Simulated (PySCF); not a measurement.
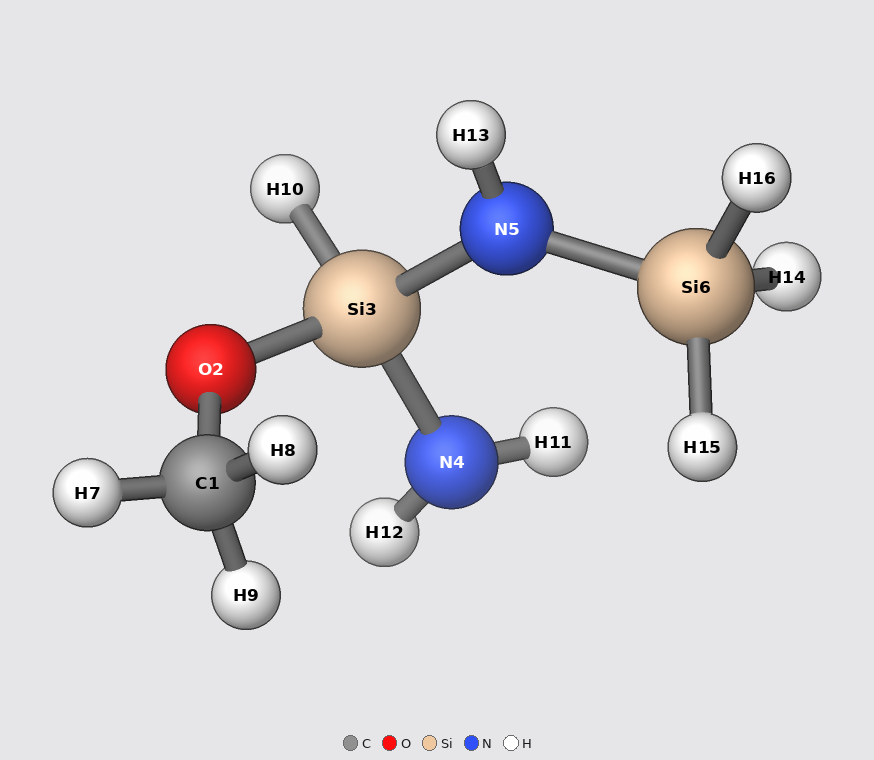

The geometry was computed by an optimisation with GFN2-xTB. No frequency run is at hand to confirm it as a minimum. Method: B3LYP/pcJ-1 indirect spin-spin coupling, non-relativistic, gas phase (PySCF 2.14.0). Isotopes: 13C, 1H, 15N, 17O, 29Si.

Give the spin–spin coupling constants of these pairs, with the number of bonds between them: Si3/N4, N4/H12, N5/Si6, N5/H13, Si6/H16, C1/Si3, N4/N5, N4/H10, Si3/H9.

```
    pair  bonds apart  J (Hz)
 Si3, N4            1    20.2
 N4, H12            1   −76.5
 N5, Si6            1    13.8
 N5, H13            1   −76.6
Si6, H16            1  −211.8
 C1, Si3            2     3.4
  N4, N5            2     4.3
 N4, H10            2    −4.1
 Si3, H9            3    −1.2
```

The geometry is semi-empirical. Around Si such bond lengths and angles can be off by a tenth of an ångström or more and by several degrees, and values that hang on the shape move with them.

Run time: the B3LYP/pcJ-1 indirect spin-spin coupling run behind this (16 atoms in its input) took 2.7 min on one thread of Arm Neoverse N1, with a peak memory of 1.1 GiB. The host was shared with other jobs.
